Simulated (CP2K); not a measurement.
**NH2 (SMILES [NH2]): USOS-MP2/def2-TZVPD (density fitting with def2-TZVPD-RIFIT, minimax 0, ngrids 4, quadrature points 12)**

What is the vertical electron affinity of NH2 at USOS-MP2/def2-TZVPD (density fitting with def2-TZVPD-RIFIT, minimax 0, ngrids 4, quadrature points 12)? 

The results are computed with CP2K 2026.2.

2 further runs of the same task are left out: 2 set aside as unsound or not needed.

### Step 1. The system as given

NH2: 3 atoms, total charge 0, spin state doublet. SMILES: `[NH2]`. The coordinates come from a PBE0-D4/def2-TZVP relaxation.

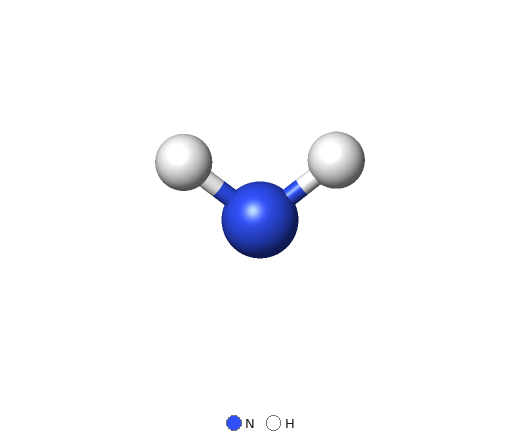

Viewed from a chosen angle; nitrogen blue, hydrogen white.

### Step 2. The energy at USOS-MP2/def2-TZVPD (density fitting with def2-TZVPD-RIFIT, minimax 0, ngrids 4, quadrature points 12)

Contents of molecule.xyz:

```xyz
3

N      0.337090    -0.200010     0.166180
H      0.130750     0.805920     0.159430
H     -0.467840    -0.605900    -0.325600
```

Contents of qs.inp:

```
&GLOBAL
 PROJECT qs
 RUN_TYPE ENERGY
 PRINT_LEVEL MEDIUM
&END GLOBAL

&FORCE_EVAL
 METHOD QUICKSTEP
 &DFT
  BASIS_SET_FILE_NAME ./def2_tzvpd.basis
  BASIS_SET_FILE_NAME ./def2_tzvpd_rifit.basis
  POTENTIAL_FILE_NAME POTENTIAL
  SORT_BASIS EXP
  CHARGE 0
  MULTIPLICITY 2
  UKS T
  &QS
   METHOD GAPW
   EPS_DEFAULT 1.0E-10
  &END QS
  &MGRID
   CUTOFF 220
   REL_CUTOFF 60
   NGRIDS 4
  &END MGRID
  &POISSON
   PERIODIC NONE
   POISSON_SOLVER MT
   &MT
    ALPHA 7
    REL_CUTOFF 1.5
   &END MT
  &END POISSON
  &SCF
   SCF_GUESS ATOMIC
   EPS_SCF 1.0E-06
   MAX_SCF 60
   ADDED_MOS 3
   &DIAGONALIZATION
    ALGORITHM STANDARD
   &END DIAGONALIZATION
   &MIXING
    METHOD DIRECT_P_MIXING
    ALPHA 0.4
   &END MIXING
  &END SCF
  &XC
   &XC_FUNCTIONAL NONE
   &END XC_FUNCTIONAL
   &HF
    FRACTION 1
    &SCREENING
     EPS_SCHWARZ 1.0E-09
     SCREEN_ON_INITIAL_P F
    &END SCREENING
    &INTERACTION_POTENTIAL
     POTENTIAL_TYPE COULOMB
    &END INTERACTION_POTENTIAL
    &MEMORY
     MAX_MEMORY 1050
    &END MEMORY
   &END HF
   &WF_CORRELATION
    &RI_SOS_MP2
     QUADRATURE_POINTS 12
    &END RI_SOS_MP2
    SCALE_S 1.3
    MEMORY 900
    &INTEGRALS
     ERI_METHOD OS
    &END INTEGRALS
    &LOW_SCALING
    &END LOW_SCALING
   &END WF_CORRELATION
  &END XC
  &PRINT
   &MOMENTS
    PERIODIC F
    REFERENCE COM
    MAX_MOMENT 1
   &END MOMENTS
   &MO ON
    ENERGIES T
    OCCUPATION_NUMBERS T
    NDIGITS 6
    &EACH
     QS_SCF 0
    &END EACH
    ADD_LAST NUMERIC
   &END MO
   &HIRSHFELD OFF
   &END HIRSHFELD
  &END PRINT
 &END DFT
 &SUBSYS
  &CELL
   ABC [angstrom] 12.8 13.4 12.5
   PERIODIC NONE
  &END CELL
  &TOPOLOGY
   COORD_FILE_NAME molecule.xyz
   COORD_FILE_FORMAT XYZ
   &CENTER_COORDINATES
   &END CENTER_COORDINATES
  &END TOPOLOGY
  &KIND N
   BASIS_SET ORB def2-TZVPD
   BASIS_SET RI_AUX def2-TZVPD-RIFIT
   POTENTIAL ALL
  &END KIND
  &KIND H
   BASIS_SET ORB def2-TZVPD
   BASIS_SET RI_AUX def2-TZVPD-RIFIT
   POTENTIAL ALL
  &END KIND
 &END SUBSYS
&END FORCE_EVAL
```

Command:

```bash
$ OMP_NUM_THREADS=1 cp2k.psmp qs.inp > qs.out
```

Log:

```text
CP2K| version string:                                       CP2K version 2026.2
[...]
 GLOBAL| Method name                                                        CP2K
[...]
 GLOBAL| Run type                                                         ENERGY
[...]
 DFT| Spin unrestricted (spin-polarized) Kohn-Sham calculation               UKS
 DFT| Multiplicity                                                             2
[...]
 DFT| Charge                                                                   0
[...]
 QS| Method:                                                                GAPW
[...]
 QS| Density cutoff [a.u.]:                                                110.0
[...]
 QS| Relative density cutoff [a.u.]:                                        30.0
[...]
                             - Atoms:                                          3
[...]
                             - Spherical basis functions:                     55
[...]
 Number of electrons:                                                          5
[...]
     1 P_Mix/Diag. 0.40E+00    1.6     0.13239525       -55.4716492108 -5.55E+01
[...]
    14 DIIS/Diag.  0.15E-05    0.6     0.00000031       -55.5878529690 -1.19E-10
  *** SCF run converged in    14 steps ***
[...]
  Overlap energy of the core charge distribution:               0.00000024575761
  Self energy of the core charge distribution:                -50.62052466092338
  Core Hamiltonian energy:                                     -6.51944624661230
  Hartree energy:                                              17.69169355669790
  Exchange-correlation energy:                                  0.00000000000000
  Hartree-Fock Exchange energy:                                -7.28811182385238
[...]
  Ideal and single determinant S**2 :                    0.750000       0.759617
[...]
                     Mulliken Population Analysis
 #  Atom  Element  Kind  Atomic population (alpha,beta) Net charge  Spin moment
       1     N        1         4.273757     3.151929    -0.425687     1.121828
       2     H        2         0.363118     0.424032     0.212849    -0.060914
       3     H        2         0.363125     0.424038     0.212837    -0.060914
 # Total charge and spin        5.000000     4.000000    -0.000000     1.000000
[...]
  Dipole moment [Debye]
    X= -0.1492762E+01 Y=  0.8857468E+00 Z= -0.7358949E+00  Total=      1.8853189
[...]
 ENERGY| Total FORCE_EVAL ( QS ) energy [hartree]            -55.791229869316354
[...]
```

It took 14 s on 1 thread of Arm Neoverse V2, shared host; peak memory 0.85 GiB.

### Step 3. The singlet anion

molecule.xyz is that of step 2.

Contents of gas.inp:

```
&GLOBAL
 PROJECT gas
 RUN_TYPE ENERGY
 PRINT_LEVEL MEDIUM
&END GLOBAL

&FORCE_EVAL
 METHOD QS
 &DFT
  BASIS_SET_FILE_NAME ./def2_tzvpd.basis
  BASIS_SET_FILE_NAME ./def2_tzvpd_rifit.basis
  POTENTIAL_FILE_NAME POTENTIAL
  SORT_BASIS EXP
  CHARGE -1
  MULTIPLICITY 1
  &QS
   METHOD GAPW
   EPS_DEFAULT 1.0E-10
  &END QS
  &MGRID
   CUTOFF 220
   REL_CUTOFF 60
   NGRIDS 4
  &END MGRID
  &POISSON
   PERIODIC NONE
   POISSON_SOLVER MT
   &MT
    ALPHA 7
    REL_CUTOFF 1.5
   &END MT
  &END POISSON
  &SCF
   SCF_GUESS ATOMIC
   EPS_SCF 1.0E-06
   MAX_SCF 150
   ADDED_MOS 10
   &DIAGONALIZATION
    ALGORITHM STANDARD
   &END DIAGONALIZATION
   &MIXING
    METHOD DIRECT_P_MIXING
    ALPHA 0.4
   &END MIXING
  &END SCF
  &XC
   &XC_FUNCTIONAL NONE
   &END XC_FUNCTIONAL
   &HF
    FRACTION 1
    &SCREENING
     EPS_SCHWARZ 1.0E-09
     SCREEN_ON_INITIAL_P F
    &END SCREENING
    &INTERACTION_POTENTIAL
     POTENTIAL_TYPE COULOMB
    &END INTERACTION_POTENTIAL
    &MEMORY
     MAX_MEMORY 1050
    &END MEMORY
   &END HF
   &WF_CORRELATION
    &RI_SOS_MP2
     QUADRATURE_POINTS 12
    &END RI_SOS_MP2
    SCALE_S 1.3
    MEMORY 900
    &INTEGRALS
     ERI_METHOD OS
    &END INTEGRALS
    &LOW_SCALING
    &END LOW_SCALING
   &END WF_CORRELATION
  &END XC
  &PRINT
   &MOMENTS
    PERIODIC F
    REFERENCE COM
    MAX_MOMENT 1
   &END MOMENTS
   &MO ON
    ENERGIES T
    OCCUPATION_NUMBERS T
    NDIGITS 6
    &EACH
     QS_SCF 0
    &END EACH
    ADD_LAST NUMERIC
   &END MO
   &HIRSHFELD OFF
   &END HIRSHFELD
  &END PRINT
 &END DFT
 &SUBSYS
  &CELL
   ABC [angstrom] 12.8 13.4 12.5
   PERIODIC NONE
  &END CELL
  &TOPOLOGY
   COORD_FILE_NAME molecule.xyz
   COORD_FILE_FORMAT XYZ
   &CENTER_COORDINATES
   &END CENTER_COORDINATES
  &END TOPOLOGY
  &KIND N
   BASIS_SET ORB def2-TZVPD
   BASIS_SET RI_AUX def2-TZVPD-RIFIT
   POTENTIAL ALL
  &END KIND
  &KIND H
   BASIS_SET ORB def2-TZVPD
   BASIS_SET RI_AUX def2-TZVPD-RIFIT
   POTENTIAL ALL
  &END KIND
 &END SUBSYS
&END FORCE_EVAL
```

Command:

```bash
$ OMP_NUM_THREADS=1 cp2k.psmp -i gas.inp > gas.out 2>&1
```

Log:

```text
CP2K| version string:                                       CP2K version 2026.2
[...]
 GLOBAL| Method name                                                        CP2K
[...]
 GLOBAL| Run type                                                         ENERGY
[...]
 DFT| Spin restricted Kohn-Sham (RKS) calculation                            RKS
 DFT| Multiplicity                                                             1
[...]
 DFT| Charge                                                                  -1
[...]
 QS| Method:                                                                GAPW
[...]
 QS| Density cutoff [a.u.]:                                                110.0
[...]
 QS| Relative density cutoff [a.u.]:                                        30.0
[...]
                             - Atoms:                                          3
[...]
                             - Spherical basis functions:                     55
[...]
 Number of electrons:                                                         10
[...]
     1 P_Mix/Diag. 0.40E+00    1.5     0.19922507       -59.1665308005 -5.92E+01
[...]
    18 DIIS/Diag.  0.32E-06    0.4     0.00000095       -55.5441383329 -4.82E-12
  *** SCF run converged in    18 steps ***
[...]
  Overlap energy of the core charge distribution:               0.00000024575761
  Self energy of the core charge distribution:                -50.62052466092338
  Core Hamiltonian energy:                                     -6.42385068782650
  Hartree energy:                                              17.80181710488466
  Exchange-correlation energy:                                  0.00000000000000
  Hartree-Fock Exchange energy:                                -7.44440276264559
[...]
                     Mulliken Population Analysis
 #  Atom  Element  Kind  Atomic population                           Net charge
       1     N        1          7.685534                             -0.685534
       2     H        2          1.157226                             -0.157226
       3     H        2          1.157239                             -0.157239
 # Total charge                             10.000000                 -1.000000
[...]
  Dipole moment [Debye]
    X= -0.1025867E+01 Y=  0.6087037E+00 Z= -0.5057165E+00  Total=      1.2956359
[...]
 ENERGY| Total FORCE_EVAL ( QS ) energy [hartree]            -55.808540924336739
[...]
```

Wall time 11 s (1 thread of Arm Neoverse V2, shared host); peak memory 0.81 GiB.

### Step 4. Outcome

At USOS-MP2/def2-TZVPD (density fitting with def2-TZVPD-RIFIT, minimax 0, ngrids 4, quadrature points 12):

```
                                                               quantity         value
                                              doublet NH2: total energy  -55.79123 Eh
   doublet NH2: dipole moment (of the density that the program reports)        1.89 D
doublet NH2: HOMO energy (Hartree–Fock orbitals) (highest over α and β)     -12.61 eV
 doublet NH2: LUMO energy (Hartree–Fock orbitals) (lowest over α and β)       2.29 eV
                                        doublet NH2: correlation energy    -203.4 mEh
                         doublet NH2: ⟨S²⟩ of the reference determinant         0.760
                                            singlet anion: total energy  -55.80854 Eh
                     singlet anion: HOMO energy (Hartree–Fock orbitals)      -1.17 eV
                     singlet anion: LUMO energy (Hartree–Fock orbitals)       7.67 eV
   singlet anion: HOMO–LUMO gap (to an unbound level, set by the basis)       8.84 eV
                                      singlet anion: correlation energy    -264.4 mEh
                      vertical electron affinity (to the singlet anion)      0.471 eV
```

In words: At fixed nuclei the extra electron is bound by 0.47 eV (10.9 kcal/mol).
